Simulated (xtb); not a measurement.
**CH11GeNSi2: energy and gradient calculation**

System: CH11GeNSi2, SMILES [NH2][GeH2][CH]([SiH3])[SiH3].
Method: GFN0-xTB (xtb 6.7.1).

The geometry comes from this level: GFN2-xTB.

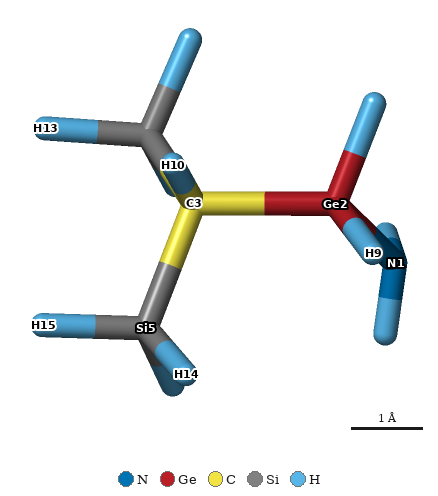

The structure as given in the input (stick view, seen at a tilt; atoms are numbered from 1 in the order of the input). Sticks mark near contacts. Bond lengths as drawn: C–Ge 1.99 Å, C–H 1.09 Å, C–Si 1.90 Å, Ge–H 1.51 Å, Ge–N 1.81 Å, H–N 1.01 Å and H–Si 1.46 to 1.47 Å.

**The input (in.coord)**
```
$coord angs
    -0.4598700    -2.0271900    -1.3223400  N
     0.7467300    -1.4256000    -0.1137900  Ge
     0.4912300     0.4272400     0.5741100  C
     0.6666300     1.6922100    -0.8260600  Si
    -1.1219900     0.5608700     1.5601500  Si
    -0.4868300    -1.5413200    -2.2070800  H
    -1.4097100    -2.1295100    -0.9938100  H
     2.0762500    -1.5667200    -0.8161400  H
     0.6870300    -2.4374900     1.0059800  H
     1.3149800     0.5942100     1.2711800  H
    -0.4213800     1.5201200    -1.7967500  H
     1.9468500     1.5024800    -1.5180600  H
     0.6089500     3.0469300    -0.2713400  H
    -1.1514500    -0.4587800     2.6153700  H
    -1.2150900     1.8911800     2.1662400  H
    -2.2723200     0.3513700     0.6723500  H
$end
```

Command:
```bash
xtb in.coord --json --grad --gfn 0 --uhf 0 -P 1 > in.out 2> xtb.err
```

**What the program printed**
```
* xtb version 6.7.1
   ID    Z sym.   atoms
    1    7 N      1
    2   32 Ge     2
    3    6 C      3
    4   14 Si     4, 5
    5    1 H      6-16

           -------------------------------------------------
          |                Calculation Setup                |
           -------------------------------------------------

          program call               : xtb in.coord --json --grad --gfn 0 --uhf 0 -P 1
          coordinate file            : in.coord
          omp threads                :                     1

           -------------------------------------------------
          |                 G F N 0 - x T B                 |
           -------------------------------------------------

      * Hamiltonian:
        H0-scaling (s, p, d)           2.000000    2.486800    2.270000
        zeta-weighting                 1.000000
      * Dispersion:
        s8                             2.850000
        a1                             0.800000
        a2                             4.600000
        s9                             0.000000
      * Repulsion:
        kExp                           1.500000
        rExp                           1.000000
      * Coulomb:
        alpha                          0.000000
        third order                    atomic
        anisotropic                    false
      * Polar bond correction:
        rad-shift                      0.053700
        strength                      -0.012900
        en-exp                         3.484700
        en-scale                       0.509700

          ...................................................
          :                      SETUP                      :
          :.................................................:
          :  # basis functions                  60          :
          :  # atomic orbitals                  57          :
          :  # shells                           35          :
          :  # electrons                        32          :
          :  electronic temp.          300.0000000     K    :
          :  accuracy                    1.0000000          :
          :  -> integral cutoff          0.2500000E+02      :
          :  -> integral neglect         0.1000000E-07      :
          ...................................................
  Checking positiv definite overlap ...  done.

         #    Occupation            Energy/Eh            Energy/eV
      -------------------------------------------------------------
         1        2.0000           -0.6886826             -18.7400
       ...           ...                  ...                  ...
        10        2.0000           -0.4770017             -12.9799
        11        2.0000           -0.4756701             -12.9436
        12        2.0000           -0.4733455             -12.8804
        13        2.0000           -0.4729467             -12.8695
        14        2.0000           -0.4559961             -12.4083
        15        2.0000           -0.4363798             -11.8745
        16        2.0000           -0.4321144             -11.7584 (HOMO)
        17                         -0.2437883              -6.6338 (LUMO)
        18                         -0.2288705              -6.2279
        19                         -0.2270249              -6.1777
        20                         -0.2214882              -6.0270
        21                         -0.2166062              -5.8942
       ...                                ...                  ...
        57                          1.9624704              53.4015
      -------------------------------------------------------------
                  HL-Gap            0.1883261 Eh            5.1246 eV
             Fermi-level            0.0000000 Eh            0.0000 eV

 EHT (total)                   0 d,  0 h,  0 min,  0.008 sec
 EHT setup                      ...        0 min,  0.000 sec (  1.368%)
 Coordination number            ...        0 min,  0.000 sec (  0.599%)
 EEQ model density              ...        0 min,  0.000 sec (  0.913%)
 D4 Dispersion                  ...        0 min,  0.000 sec (  2.567%)
 Integral evaluation            ...        0 min,  0.003 sec ( 34.277%)
 Cholesky factorization         ...        0 min,  0.000 sec (  0.982%)
 Zeroth order Hamiltonian       ...        0 min,  0.001 sec (  9.575%)
 Gradient calculation           ...        0 min,  0.004 sec ( 47.808%)

         :::::::::::::::::::::::::::::::::::::::::::::::::::::
         ::                     SUMMARY                     ::
         :::::::::::::::::::::::::::::::::::::::::::::::::::::
         :: total energy             -16.924693583826 Eh    ::
         :: gradient norm              0.020389286536 Eh/a0 ::
         :: HOMO-LUMO gap              5.124614638974 eV    ::
         ::.................................................::
         :: H0 energy                -16.845685601888 Eh    ::
         :: repulsion energy           0.180392917759 Eh    ::
         :: electrostat energy        -0.254064244322 Eh    ::
         :: -> Gsolv                   0.000000000000 Eh    ::
         ::    -> Gsasa                0.000000000000 Eh    ::
         ::    -> Gshift               0.000000000000 Eh    ::
         :: dispersion energy         -0.005336655375 Eh    ::
         :: short-range corr.         -0.000000000000 Eh    ::
         :: add. restraining           0.000000000000 Eh    ::
         :: total charge              -0.000000000000 e     ::
         :::::::::::::::::::::::::::::::::::::::::::::::::::::

           -------------------------------------------------
          |                Property Printout                |
           -------------------------------------------------

    * Orbital Energies and Occupations

         #    Occupation            Energy/Eh            Energy/eV
      -------------------------------------------------------------
         1        2.0000           -0.6886826             -18.7400
       ...           ...                  ...                  ...
         4        2.0000           -0.6148826             -16.7318
         5        2.0000           -0.5683590             -15.4658
         6        2.0000           -0.5643726             -15.3574
         7        2.0000           -0.5064738             -13.7819
         8        2.0000           -0.4980828             -13.5535
         9        2.0000           -0.4927896             -13.4095
        10        2.0000           -0.4770017             -12.9799
        11        2.0000           -0.4756701             -12.9436
        12        2.0000           -0.4733455             -12.8804
        13        2.0000           -0.4729467             -12.8695
        14        2.0000           -0.4559961             -12.4083
        15        2.0000           -0.4363798             -11.8745
        16        2.0000           -0.4321144             -11.7584 (HOMO)
        17                         -0.2437883              -6.6338 (LUMO)
        18                         -0.2288705              -6.2279
        19                         -0.2270249              -6.1777
        20                         -0.2214882              -6.0270
        21                         -0.2166062              -5.8942
        22                         -0.2029139              -5.5216
        23                         -0.1906447              -5.1877
        24                         -0.1518405              -4.1318
        25                         -0.1401358              -3.8133
        26                         -0.1288807              -3.5070
        27                         -0.1126348              -3.0649
       ...                                ...                  ...
        57                          1.9624704              53.4015
      -------------------------------------------------------------
                  HL-Gap            0.1883261 Eh            5.1246 eV
             Fermi-level            0.0000000 Eh            0.0000 eV

     #   Z          covCN         q      C6AA      α(0)
     1   7 N        2.554    -1.297    68.900    12.425
     2  32 Ge       3.762     0.761   171.056    23.322
     3   6 C        3.558    -0.687    44.212     9.788
     4  14 Si       3.769     0.521   136.423    21.573
     5  14 Si       3.768     0.521   136.428    21.573
     6   1 H        0.861     0.414     0.455     1.057
     7   1 H        0.861     0.413     0.455     1.057
     8   1 H        0.936    -0.087     5.119     3.538
     9   1 H        0.936    -0.087     5.127     3.540
    10   1 H        0.925     0.156     1.350     1.817
    11   1 H        0.917    -0.102     5.640     3.715
    12   1 H        0.917    -0.106     5.782     3.761
    13   1 H        0.918    -0.106     5.787     3.762
    14   1 H        0.917    -0.106     5.785     3.762
    15   1 H        0.918    -0.106     5.787     3.763
    16   1 H        0.917    -0.102     5.643     3.715

 Mol. C6AA /au·bohr⁶  :       5251.520697
 Mol. C8AA /au·bohr⁸  :     221212.136512
 Mol. α(0) /au        :        122.168047

Wiberg/Mayer (AO) data.
largest (>0.10) Wiberg bond orders for each atom

 ---------------------------------------------------------------------------
     #   Z sym  total        # sym  WBO       # sym  WBO       # sym  WBO
 ---------------------------------------------------------------------------
     1   7 N    3.030 --     2 Ge   1.032     6 H    0.949     7 H    0.949
     2  32 Ge   3.955 --     1 N    1.032     3 C    0.895     9 H    0.875
                             8 H    0.875
     3   6 C    3.838 --     4 Si   0.933     5 Si   0.933    10 H    0.902
                             2 Ge   0.895
     4  14 Si   3.764 --     3 C    0.933    13 H    0.883    11 H    0.874
                            12 H    0.870
     5  14 Si   3.763 --     3 C    0.933    15 H    0.883    16 H    0.874
                            14 H    0.870
     6   1 H    0.970 --     1 N    0.949
     7   1 H    0.970 --     1 N    0.949
     8   1 H    0.971 --     2 Ge   0.875
     9   1 H    0.971 --     2 Ge   0.875
    10   1 H    0.983 --     3 C    0.902
    11   1 H    0.907 --     4 Si   0.874
    12   1 H    0.907 --     4 Si   0.870
    13   1 H    0.906 --     4 Si   0.883
    14   1 H    0.907 --     5 Si   0.870
    15   1 H    0.905 --     5 Si   0.883
    16   1 H    0.907 --     5 Si   0.874
 ---------------------------------------------------------------------------

Topologies differ in total number of bonds
Writing topology from bond orders to xtbtopo.mol

 dipole moment from electron density (au)
     X       Y       Z
  -0.1779   0.5138   0.1137  total (Debye):    1.412

           -------------------------------------------------
          | TOTAL ENERGY              -16.924693583826 Eh   |
          | GRADIENT NORM               0.020389286536 Eh/α |
          | HOMO-LUMO GAP               5.124614638974 eV   |
           -------------------------------------------------

------------------------------------------------------------------------
------------------------------------------------------------------------
 total:
 *  cpu-time:     0 d,  0 h,  0 min,  0.022 sec
 * ratio c/w:     0.999 speedup
 SCF:
 *  cpu-time:     0 d,  0 h,  0 min,  0.008 sec
 * ratio c/w:     0.998 speedup
```

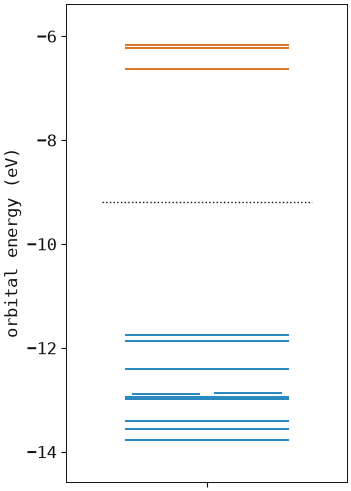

Orbital energies near the frontier; the dotted line parts filled from empty levels, and levels within 0.02 eV of each other stand side by side. Highest filled −11.76 eV, lowest empty −6.63 eV, 5.13 eV apart.

**Summary**

```csv
quantity,value
outcome,converged
electrons treated,32
total energy,−16.924694 hartree
dispersion energy,−0.005337 hartree
basis functions,60
largest force,0.665 eV/Å
HOMO,−11.76 eV
LUMO,−6.63 eV
dipole moment,1.41 D
hardware,"1 thread of Intel Xeon @ 2.50GHz (Skylake/Cascade Lake), 16 GiB of memory available, shared host"
peak memory,0.07 GiB
```
